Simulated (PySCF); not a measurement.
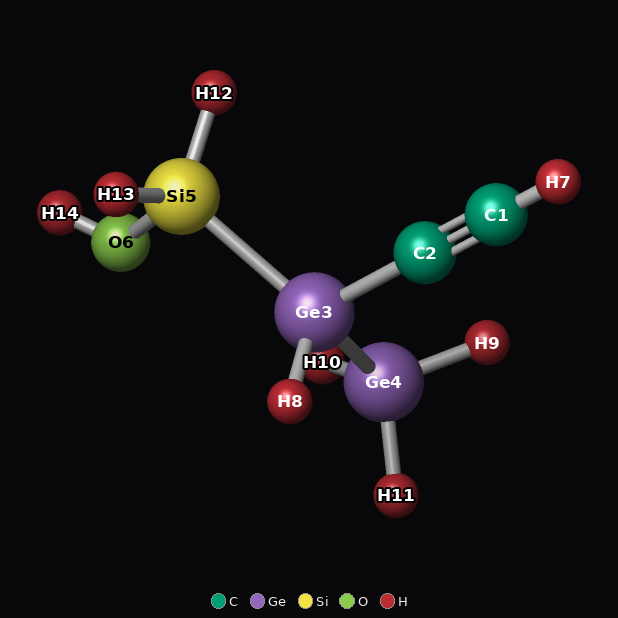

The geometry was computed by an optimisation with GFN2-xTB. No frequency run is at hand to confirm it as a minimum. Properties computed with B3LYP/pcJ-1 (pcSseg-1 on Ge) indirect spin-spin coupling, non-relativistic, gas phase (PySCF 2.14.0). Isotopes: 13C, 1H, 17O, 29Si.

Give the spin–spin coupling constants of these pairs, with the number of bonds between them: Si5/O6, Si5/H12, Si5/H13, C2/Si5, Si5/H8, Si5/H14, C1/Si5, Si5/H9, Si5/H10, Si5/H11.

| pair | bonds apart | J (Hz) |
| --- | --- | --- |
| Si5, O6 | 1 | −31.0 |
| Si5, H12 | 1 | −222.6 |
| Si5, H13 | 1 | −220.5 |
| C2, Si5 | 2 | −9.3 |
| Si5, H8 | 2 | −12.1 |
| Si5, H14 | 2 | 0.6 |
| C1, Si5 | 3 | −4.1 |
| Si5, H9 | 3 | −1.9 |
| Si5, H10 | 3 | 0.7 |
| Si5, H11 | 3 | −7.7 |

The geometry is semi-empirical. Around Ge, Si such bond lengths and angles can be off by a tenth of an ångström or more and by several degrees, and values that hang on the shape move with them.

Timing: the PySCF run behind this (14 atoms in its input) took 3.1 min on one thread of Arm Neoverse N1, with a peak memory of 1.3 GiB. The host was shared with other jobs.
